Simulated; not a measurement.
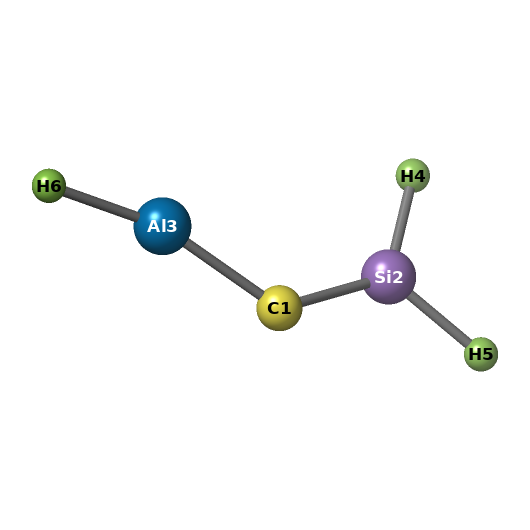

The atoms are numbered. The computed structure is the end point of a PBE0-D4/def2-TZVP optimisation. No frequency run is at hand to confirm it as a minimum.

What are the angles Si2–C1–Al3, C1–Si2–H4, C1–Si2–H5, H4–Si2–H5, C1–Al3–H6?

```json
{"angle": "Si2–C1–Al3", "degrees": "128.0"}
{"angle": "C1–Si2–H4", "degrees": "130.0"}
{"angle": "C1–Si2–H5", "degrees": "122.1"}
{"angle": "H4–Si2–H5", "degrees": "107.9"}
{"angle": "C1–Al3–H6", "degrees": "162.2"}
```

Time and hardware: the PBE0-D4/def2-TZVP run behind this (6 atoms in its input) took 22 s of wall time on 2 threads of Arm Neoverse V1. The host was shared with other jobs. The program was a development build.
